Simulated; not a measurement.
## 1T-MgF2 monolayer in a perpendicular field

Wanted: the out-of-plane response of the 1T-MgF2 monolayer. A positive field points along +c.

Program: an electronic-structure code. Level of theory: plane-wave DFT, PBE-D3(BJ), built-in PAW (set soft_1); PAW set soft_1. Results are calculated unless marked as measured.

## Step 1: Starting point

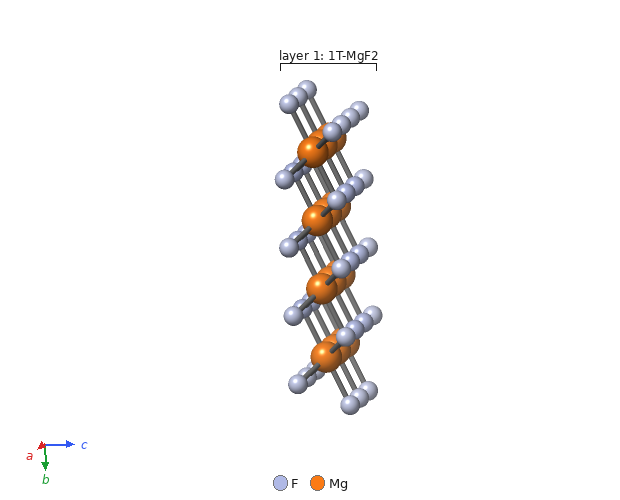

The starting structure, seen from the side, with the c axis across the page (fluorine light blue, magnesium orange). 2×3×1 cells are drawn. Some periodic images of atoms are drawn too.

The cell holds 3 atoms: 2 F and 1 Mg. Cell: a = 3.100 Å, b = 3.100 Å, c = 34.589 Å, α = 90.0°, β = 90.0°, γ = 120.0°. Vacuum lies along c.

Coordinates:

```cif
data_structure
_symmetry_space_group_name_H-M 'P 1'
_symmetry_Int_Tables_number 1
_cell_length_a 3.1000
_cell_length_b 3.1000
_cell_length_c 34.5889
_cell_angle_alpha 90.000
_cell_angle_beta 90.000
_cell_angle_gamma 120.000
_cell_volume 287.87
loop_
_atom_site_label
_atom_site_type_symbol
_atom_site_fract_x
_atom_site_fract_y
_atom_site_fract_z
_atom_site_occupancy
F1 F 0.66667 0.33333 0.47414 1
Mg2 Mg 0.00000 0.00000 0.50000 1
F3 F 0.33333 0.66667 0.52586 1
```

## Step 2: Relaxing the slab

The starting cell is a guess, so the in-plane lattice and the atoms are relaxed first, with the slab cut off from its images along the normal.

input.yaml reads:

```yaml
crystal:
  lattice:
    - [3.1, 0.0, 0.0]
    - [-1.55, 2.6846787517, 0.0]
    - [0.0, 0.0, 34.5888543835]
  atoms:
    - { symbol: F, position: [0.6666666667, 0.3333333333, 0.4741411733] }
    - { symbol: Mg, position: [0.0, 0.0, 0.5] }
    - { symbol: F, position: [0.3333333333, 0.6666666667, 0.5258588267] }
  periodic: [true, true, false]
kpoints:
  mp_grid: { grid: [12, 12, 1] }
hamiltonian:
  xc: pbe
  dispersion: d3bj
  pseudopotentials: { kind: paw, paw: { folder: soft_1 } }
scf:
  occupations: { method: fermi_dirac, width: 0.05 }
  convergence: { dr2_threshold: 1.0e-09 }
relax:
  f_tol: 0.004
  max_steps: 90
  cell: {}
output:
  write_potential: true
  write_density: true
  volumetric_format: npy
```

Command:

```console
$ dft run input.yaml --threads 2 --pin off --max-ram 3072MiB --backend cpu --events-out ev --progress --plain --runs-dir out
```

Numbers of over 12 decimals in the logs are rounded to 6 here.

The program printed:

```text
Warning: relax.cell: scf.convergence.dr2_threshold = 1e-9 eV is looser than the 2.15862920333e-10 eV advised for a relaxation that steers and ends on the stress (1e-10 eV for each atom of the cell: 3, times the square of relax.cell.stress_2d_tol = 0.05 N/m over 11.8 Å (the atoms' height at the walk's start and 5 Å past either face), 4.241e-2 GPa, over a crystal's default 0.05). What an SCF threshold leaves in a stress goes as its square root, and in the free energy as the threshold itself, and one threshold admits the most on a small cell: [figures from the program's tests cut] Set scf.convergence.dr2_threshold to 2.15862920333e-10 eV or tighter. [rest of the remark cut]
Engine: dft, aarch64-unknown-linux-gnu
Pseudopotentials: kind: paw
Pseudopotential: F, paw, valence charge 7, recommended cutoff 420 eV (normal), soft_1/F.paw
Pseudopotential: Mg, paw, valence charge 10, recommended cutoff 420 eV (normal), soft_1/Mg.paw
Functional definition: PBE
  parameter kappa = 0.804
  parameter beta = 0.066725
  exchange = pbe_x(kappa = kappa, mu = beta*pi^2/3)
  correlation = pbe_c(beta = beta)
Crystal: 3 atoms, lattice volume = 287.866 Å³
Basis set: ecut = 420 eV, 5587 PW (Γ), exchange–correlation on 48×48×480 points (8 copies of the dense FFT grid, shifted against one another)
Bands: 16, of which v1, the nominal top of the filled ones, is band 12 counted from 1 (11 counted from 0)
Symmetry: 12 space group operations
Space group: P-3m1 (ITA 164), of the structure as read, at distance tolerance 6.6e-5 Å
k-points: 19 of 144
Non-local potential: F, projectors of the file, l = 0: 2, l = 1: 2, l = 2: 1
Non-local potential: Mg, projectors of the file, l = 0: 3, l = 1: 2, l = 2: 1
PAW form: soft (Blöchl's): semilocal exchange-correlation on the pseudo side does not see the compensation charge
PAW one-centre angular grid: F, 110 points (default); XC on 64 Gauss nodes
PAW one-centre angular grid: Mg, 110 points (default); XC on 64 Gauss nodes
Initial density: superposition of atomic densities (neutral atoms: chi_scale 0, normalization atom)
Initial wavefunctions: pseudopotential atomic-orbital guess
Functional: x = pbe(κ = 0.804, μ = 0.219515), c = pbe(β = 0.066725)
SCF iter   1: F=—  HF=-3546.854087 eV  |F-HF|=—  |Δ(HF+E_count)|=         —  Δρ=4.27e-2  dr2=4.62e0  ethr=3.10e-3  ⟨swp⟩=9.6  Hψ=2279  notcnv=0
preconditioner: auto → Resta (q_TF=auto, 1.803 Å⁻¹)  ε∞=1.2  [insulator: Δε(μ)=9.570 eV  Ē_g=20.030 eV  σ=0.050 eV  W_gap=1.00  n_scr=18 (ndim 8)  ℏωp=8.8 eV  f_vac=0.845  D(μ)=0.00/eV (n_scr^D=0)  ε∞_Penn≈1.2  vacuum switching on, ρ_ref=2.9e-2 e/Å³]
SCF iter   2: F=—  HF=-3545.571797 eV  |F-HF|=—  |Δ(HF+E_count)|=    1.28e0  Δρ=2.22e-2  dr2=4.92e-1  ethr=3.10e-3  ⟨swp⟩=3.7  Hψ=883  notcnv=0
SCF iter   3: F=—  HF=-3545.451515 eV  |F-HF|=—  |Δ(HF+E_count)|=   1.20e-1  Δρ=5.97e-3  dr2=6.46e-2  ethr=2.05e-3  ⟨swp⟩=2.7  Hψ=568  notcnv=0
SCF iter   4: F=—  HF=-3545.456217 eV  |F-HF|=—  |Δ(HF+E_count)|=   4.70e-3  Δρ=8.41e-4  dr2=8.64e-4  ethr=2.69e-4  ⟨swp⟩=4.4  Hψ=671  notcnv=0
SCF iter   5: F=—  HF=-3545.456468 eV  |F-HF|=—  |Δ(HF+E_count)|=   2.51e-4  Δρ=1.08e-4  dr2=2.81e-5  ethr=3.60e-6  ⟨swp⟩=3.2  Hψ=673  notcnv=0
SCF iter   6: F=—  HF=-3545.456484 eV  |F-HF|=—  |Δ(HF+E_count)|=   1.61e-5  Δρ=2.99e-5  dr2=1.48e-6  ethr=1.17e-7  ⟨swp⟩=2.7  Hψ=537  notcnv=0
SCF iter   7: F=—  HF=-3545.456510 eV  |F-HF|=—  |Δ(HF+E_count)|=   2.63e-5  Δρ=7.72e-6  dr2=1.50e-7  ethr=6.16e-9  ⟨swp⟩=3.2  Hψ=612  notcnv=0
SCF iter   8: F=-3545.456510 eV  HF=-3545.456510 eV  |F-HF|=2.89e-10  |Δ(HF+E_count)|=   3.72e-8  Δρ=4.82e-7  dr2=7.77e-10  ethr=4.17e-12  ⟨swp⟩=10.6  Hψ=2540  notcnv=0
SCF 1 converged in 8 iterations: F = -3545.456510 eV  dr2 = 7.77e-10
  greatest PAW one-centre occupation: 1.000 electrons in one spin orbital (limit 2), on the Mg atom at site 1 (counted from 0), in its partial waves of l = 0
relax step   1: F+E_penalty+E_count = -3545.45651033 eV  Δ(F+E_penalty+E_count) = +0.000e0 eV  max|allowed force component| = 5.333e-1 eV/Å  Δτ_max = 0.0000 Å  P = +1.132 N/m  Ω = 287.866 Å³  fix = [c, alpha, beta]  reactions: c +0.000 N/m  (8 SCF iters, accepted)
Crystal: 3 atoms, lattice volume = 285.558 Å³
Basis set: ecut = 420 eV, 5551 PW (Γ), exchange–correlation on 48×48×480 points (8 copies of the dense FFT grid, shifted against one another)
Initial density: handed on by an earlier stage of this run
Initial wavefunctions: those handed on with the density
iter 1 solved again at ethr=3.57e-5 eV; its pass at ethr=3.10e-3 eV (dr2=8.57e-3 eV) is discarded
SCF iter   1: F=—  HF=-3545.483257 eV  |F-HF|=—  |Δ(HF+E_count)|=         —  Δρ=1.51e-3  dr2=8.72e-3  ethr=3.57e-5  ⟨swp⟩=2.5  Hψ=2045  notcnv=0
preconditioner: auto → Resta (q_TF=auto, 1.806 Å⁻¹)  ε∞=1.3  [insulator: Δε(μ)=7.511 eV  Ē_g=17.566 eV  σ=0.050 eV  W_gap=1.00  n_scr=18 (ndim 8)  ℏωp=8.8 eV  f_vac=0.860  D(μ)=0.00/eV (n_scr^D=0)  ε∞_Penn≈1.3  vacuum switching on, ρ_ref=2.2e-2 e/Å³]
SCF iter   2: F=—  HF=-3545.479552 eV  |F-HF|=—  |Δ(HF+E_count)|=   3.71e-3  Δρ=4.69e-4  dr2=6.71e-4  ethr=3.57e-5  ⟨swp⟩=2.3  Hψ=484  notcnv=0
SCF iter   3: F=—  HF=-3545.479308 eV  |F-HF|=—  |Δ(HF+E_count)|=   2.44e-4  Δρ=1.62e-4  dr2=2.64e-5  ethr=2.80e-6  ⟨swp⟩=2.8  Hψ=510  notcnv=0
SCF iter   4: F=—  HF=-3545.479316 eV  |F-HF|=—  |Δ(HF+E_count)|=   7.63e-6  Δρ=5.94e-5  dr2=3.77e-6  ethr=1.10e-7  ⟨swp⟩=2.6  Hψ=544  notcnv=0
SCF iter   5: F=—  HF=-3545.479316 eV  |F-HF|=—  |Δ(HF+E_count)|=   9.09e-8  Δρ=1.98e-5  dr2=3.77e-7  ethr=1.57e-8  ⟨swp⟩=2.5  Hψ=499  notcnv=0
SCF iter   6: F=—  HF=-3545.479342 eV  |F-HF|=—  |Δ(HF+E_count)|=   2.66e-5  Δρ=3.35e-6  dr2=8.81e-9  ethr=1.57e-9  ⟨swp⟩=2.6  Hψ=523  notcnv=0
SCF iter   7: F=-3545.479342 eV  HF=-3545.479342 eV  |F-HF|=2.39e-10  |Δ(HF+E_count)|=   2.44e-8  Δρ=6.63e-7  dr2=6.58e-10  ethr=4.17e-12  ⟨swp⟩=10.7  Hψ=2131  notcnv=0
SCF 2 converged in 7 iterations: F = -3545.479342 eV  dr2 = 6.58e-10
relax step   2: F+E_penalty+E_count = -3545.47934227 eV  Δ(F+E_penalty+E_count) = -2.283e-2 eV  max|allowed force component| = 2.089e-1 eV/Å  Δτ_max = 0.0351 Å  P = +0.709 N/m  Ω = 285.558 Å³  energy of the carried Pulay correction = +6.200e-4 eV  fix = [c, alpha, beta]  reactions: c +0.000 N/m  (7 SCF iters, accepted)
Crystal: 3 atoms, lattice volume = 285.542 Å³
iter 1 solved again at ethr=1.13e-5 eV; its pass at ethr=3.10e-3 eV (dr2=2.72e-3 eV) is discarded
SCF iter   1: F=—  HF=-3545.484661 eV  |F-HF|=—  |Δ(HF+E_count)|=         —  Δρ=8.63e-4  dr2=2.71e-3  ethr=1.13e-5  ⟨swp⟩=2.6  Hψ=1843  notcnv=0
preconditioner: auto → Resta (q_TF=auto, 1.806 Å⁻¹)  ε∞=1.2  [insulator: Δε(μ)=7.511 eV  Ē_g=17.621 eV  σ=0.050 eV  W_gap=1.00  n_scr=18 (ndim 8)  ℏωp=8.8 eV  f_vac=0.860  D(μ)=0.00/eV (n_scr^D=0)  ε∞_Penn≈1.2  vacuum switching on, ρ_ref=2.3e-2 e/Å³]
SCF iter   2: F=—  HF=-3545.483489 eV  |F-HF|=—  |Δ(HF+E_count)|=   1.17e-3  Δρ=2.49e-4  dr2=1.96e-4  ethr=1.13e-5  ⟨swp⟩=2.2  Hψ=471  notcnv=0
SCF iter   3: F=—  HF=-3545.483416 eV  |F-HF|=—  |Δ(HF+E_count)|=   7.27e-5  Δρ=1.29e-4  dr2=2.12e-5  ethr=8.17e-7  ⟨swp⟩=2.9  Hψ=508  notcnv=0
SCF iter   4: F=—  HF=-3545.483425 eV  |F-HF|=—  |Δ(HF+E_count)|=   9.17e-6  Δρ=3.75e-5  dr2=8.65e-7  ethr=8.84e-8  ⟨swp⟩=2.2  Hψ=466  notcnv=0
SCF iter   5: F=—  HF=-3545.483449 eV  |F-HF|=—  |Δ(HF+E_count)|=   2.43e-5  Δρ=3.62e-6  dr2=1.78e-8  ethr=3.60e-9  ⟨swp⟩=2.9  Hψ=604  notcnv=0
SCF iter   6: F=-3545.483449 eV  HF=-3545.483449 eV  |F-HF|=9.11e-10  |Δ(HF+E_count)|=   1.88e-8  Δρ=5.65e-7  dr2=4.89e-10  ethr=4.17e-12  ⟨swp⟩=11.7  Hψ=2250  notcnv=0
SCF 3 converged in 6 iterations: F = -3545.483449 eV  dr2 = 4.89e-10
relax step   3: F+E_penalty+E_count = -3545.48344930 eV  Δ(F+E_penalty+E_count) = -4.107e-3 eV  max|allowed force component| = 1.956e-2 eV/Å  Δτ_max = 0.0181 Å  P = +0.281 N/m  Ω = 285.542 Å³  energy of the carried Pulay correction = +6.243e-4 eV  fix = [c, alpha, beta]  reactions: c +0.000 N/m  (6 SCF iters, accepted)
[...]
relax step   4: F+E_penalty+E_count = -3545.48348464 eV  Δ(F+E_penalty+E_count) = -3.534e-5 eV  max|allowed force component| = 1.599e-3 eV/Å  Δτ_max = 0.0003 Å  P = +0.056 N/m  Ω = 286.705 Å³  energy of the carried Pulay correction = +3.113e-4 eV  fix = [c, alpha, beta]  reactions: c +0.000 N/m  (6 SCF iters, accepted)
[...]
relax step   5: F+E_penalty+E_count = -3545.48341238 eV  Δ(F+E_penalty+E_count) = +7.226e-5 eV  max|allowed force component| = 7.580e-5 eV/Å  Δτ_max = 0.0008 Å  P = +0.006 N/m  Ω = 287.051 Å³  energy of the carried Pulay correction = +2.183e-4 eV  fix = [c, alpha, beta]  reactions: c +0.000 N/m  (5 SCF iters, accepted)
Initial wavefunctions: pseudopotential atomic-orbital guess (no wavefunctions were taken with the density)
iter 1 solved again at ethr=6.68e-8 eV; its pass at ethr=3.10e-3 eV (dr2=1.60e-5 eV) is discarded
SCF iter   1: F=—  HF=-3545.483148 eV  |F-HF|=—  |Δ(HF+E_count)|=         —  Δρ=8.71e-6  dr2=3.00e-8  ethr=6.68e-8  ⟨swp⟩=6.7  Hψ=3615  notcnv=0
SCF iter   2: F=—  HF=-3545.483186 eV  |F-HF|=—  |Δ(HF+E_count)|=   3.80e-5  Δρ=3.88e-6  dr2=7.30e-9  ethr=1.25e-10  ⟨swp⟩=3.4  Hψ=704  notcnv=0
SCF iter   3: F=—  HF=-3545.483186 eV  |F-HF|=—  |Δ(HF+E_count)|=   7.83e-9  Δρ=1.34e-6  dr2=1.13e-9  ethr=3.04e-11  ⟨swp⟩=2.7  Hψ=525  notcnv=0
SCF iter   4: F=-3545.483186 eV  HF=-3545.483186 eV  |F-HF|=1.04e-10  |Δ(HF+E_count)|=  4.33e-10  Δρ=2.43e-7  dr2=7.67e-11  ethr=4.17e-12  ⟨swp⟩=16.4  Hψ=2462  notcnv=0
SCF 6 converged in 4 iterations: F = -3545.483186 eV  dr2 = 7.67e-11
relax step   6: F+E_penalty+E_count = -3545.48318577 eV  Δ(F+E_penalty+E_count) = +2.266e-4 eV  max|allowed force component| = 1.110e-4 eV/Å  Δτ_max = 0.0000 Å  P = +0.001 N/m  Ω = 287.051 Å³  fix = [c, alpha, beta]  reactions: c +0.000 N/m  stress off target by 7.61e-4 N/m on what of the cell is left free  SCF on the basis re-selected at this cell (its energy is not comparable with the rows above)  (4 SCF iters)
basis re-selected at this cell: Δ(F+E_penalty+E_count) = +2.266e-4 eV, ΔP = -0.005 N/m vs the last step (what re-selecting the basis moved, of the pressure what is left beyond the Pulay correction that the steps carried, after the strain that the cell walked since its last selection, with what the two solves' SCF thresholds leave and, on support functions, any second-order correction that the steps lacked; it is no m [...]
WARN: The output density's exchange-correlation potential varies sharply where the density is thin. Do not read a vacuum level from v_tot or v_xc, or from such a field of the output density. On a cell that repeats whose density bears no net charge and no dipole along the vacuum's axis use v_es (v_loc + v_h of the components); under efield.dipole_correction with no amplitude use v_es + v_field, which holds any externa [...]
SCF converged after 4 iterations
Free energy (F): -3545.483186 eV
Harris-Foulkes:  -3545.483186 eV  (|F-HF|=1.04e-10)
Internal energy: -3545.483186 eV  (E = F + TS)
E sigma→0 (E₀):  -3545.483186 eV
Fermi energy:    -5.938424 eV
--- Per-component energies (eV) ---
  E_band       = -694.230392
  E_kinetic    = 469.223162
  E_local      = -51007.469228  (includes V_loc(G=0)·N_el)
  E_nonlocal   = 368.878679
  E_hartree    = 24949.370197
  E_xc         = -182.173281
  E_vxc        = -233.819340  (∫ρ·V_xc dr)
  E_paw        = -711.390177  (= ΣΔE_a)
  E_vpaw       = -189.785670  (= ΣTr[D̂ρ^β])
  E_aug_tail   = 0.001403  (compensation charges beyond the density's cutoff)
  E_ewald      = 22568.316699
  E_disp       = -0.240640  (pairwise vdW)
  E_smearing   = -0.000000  (= −TS)
  E_closure    = 0.000000  (closes the sum)
  Σ components = -3545.483186   (vs F -3545.483186, Δ=0.00e0)
--- Forces (eV/Å), atoms counted from 1 ---
  atom   1  F      0.00000000    -0.00000000     0.00011104
  atom   2  Mg    -0.00000000     0.00000000     0.00000000
  atom   3  F      0.00000000     0.00000000    -0.00011104
  max |Σ_I F_I| component: 1.16e-18 eV/Å
--- 2D stress c σ (N/m, compression-positive) ---
        0.000761      -0.000000      -0.000000
        0.000000       0.000761      -0.000000
       -0.000000      -0.000000       0.000000
  P = ½ c Tr σ = 0.0008 N/m
--- Band table (eV; the first three rows and the last of 19) ---
  k-point 0: bands = [... 8 lower, -10.7978, -10.1629, -10.1629, -10.0197, -2.2828, -0.7557 (-0.7557°), 0.0598, 0.1836]
  k-point 1: bands = [... 8 lower, -10.8227, -10.2679, -10.1757, -9.9389, -2.0489, -0.6148 (-0.6148°), 0.2074, 0.3294]
  k-point 2: bands = [... 8 lower, -10.8892, -10.4856, -10.2115, -9.8271, -1.4107 (-1.4107°), -0.1974 (-0.1974°), 0.6487, 0.7658]
  k-point 18: bands = [... 8 lower, -11.9340, -10.8290, -10.0457, -10.0457, 3.8548, 4.3797, 4.3797, 4.6908]
  ° read free of the cell's end (the report's vacuum.weakly_bound_levels)
--- Relaxed structure (5 steps of the walk, 5 accepted, 1 SCFs on fresh bases) ---
  F+E_penalty+E_count = -3545.48318577 eV   max|allowed force component| = 1.110e-4 eV/Å   (the final SCF, on the basis selected at the relaxed cell)
  cell:  # Å, volume = 287.0511 Å³
    - [3.095610, 0, 0]
    - [-1.547805, 2.680877, 0]
    - [0, 0, 34.5888543835]
  atoms:
    - { symbol: F, position: [0.666667, 0.333333, 0.472635] }
    - { symbol: Mg, position: [0, 0, 0.500000] }
    - { symbol: F, position: [0.333333, 0.666667, 0.527365] }
```

Elapsed: 15 s, on 2 threads of Arm Neoverse V1, shared host; peak memory 0.5 GiB.

Step by step:

| step | energy less that of the first step (eV) | largest force component (eV/Å) | volume (Å³) |
| --- | --- | --- | --- |
| 1 | 0.0000 | 0.5333 | 287.87 |
| 2 | -0.0228 | 0.2089 | 285.56 |
| 3 | -0.0269 | 0.0196 | 285.54 |
| 4 | -0.0270 | 0.0016 | 286.70 |
| 5 | -0.0269 | 0.0001 | 287.05 |
| 6* | -0.0267 | 0.0001 | 287.05 |

Relaxation steps marked * repeat the geometry before them on a plane-wave basis chosen anew for their cell, so energy and pressure can jump there.

Forces are held to the 12 operations that the run works with; a distortion that breaks them can't arise in this run.

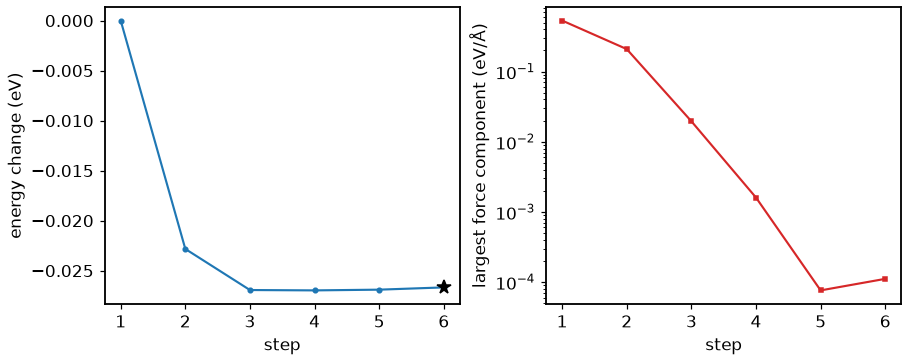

Energy and largest force along the relaxation. Stars mark steps on a basis chosen anew.

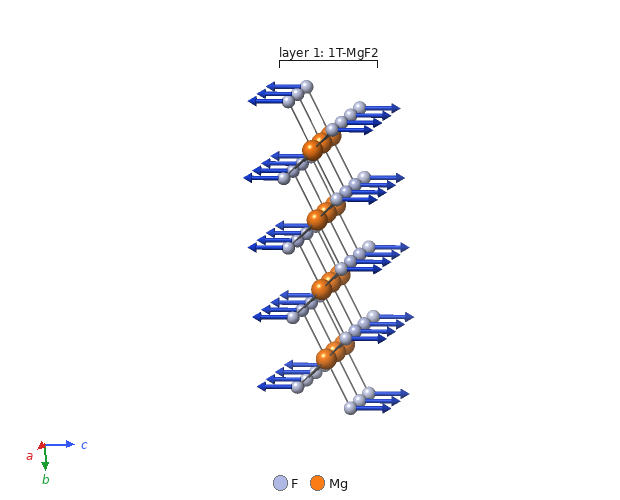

Displacements in the relaxation, exaggerated, measured against the changing cell; the longest in the cell stands for 0.05 Å. 2×3×1 cells are drawn. Some periodic images of atoms are drawn too.

| cell as run | before | after | change |
| --- | --- | --- | --- |
| a (Å) | 3.100 | 3.096 | -0.1 % |
| b (Å) | 3.100 | 3.096 | -0.1 % |

The atoms that moved most (Å, along periodic axes as changes of fractional coordinates times the final cell, across vacuum about the mean position):

| atom | dx | dy | dz | length |
| --- | --- | --- | --- | --- |
| F1 | 0.000 | 0.000 | -0.052 | 0.052 |
| F3 | 0.000 | 0.000 | 0.052 | 0.052 |

Final coordinates:

```xyz
3
Lattice="3.0956 0.0000 0.0000 -1.5478 2.6809 0.0000 0.0000 0.0000 34.5889" Properties=species:S:1:pos:R:3
F     1.5478    0.8936   16.3479
Mg    0.0000    0.0000   17.2944
F     0.0000    1.7873   18.2409
```

This step gave:

- gap on the k-mesh: 7.499 eV

The lattice constant a goes from 3.100 to 3.096 Å.

(Continued in part 2 of 2.)

[Logs are printed without paths, hosts, clocks, repeated set-up lines and the standing remarks that a program may print on its own settings, such as how far it seeks lower states.]

[Hosts, paths, dates, database ids (printed as entryN), source tags and the programs' standing remarks are cut or masked in the printed files.]

[Maps of the electrostatic potential energy from the program leave out the sawtooth potential of an applied field or a dipole correction, so their vacuum need not be flat; planar profiles and work functions include it.]
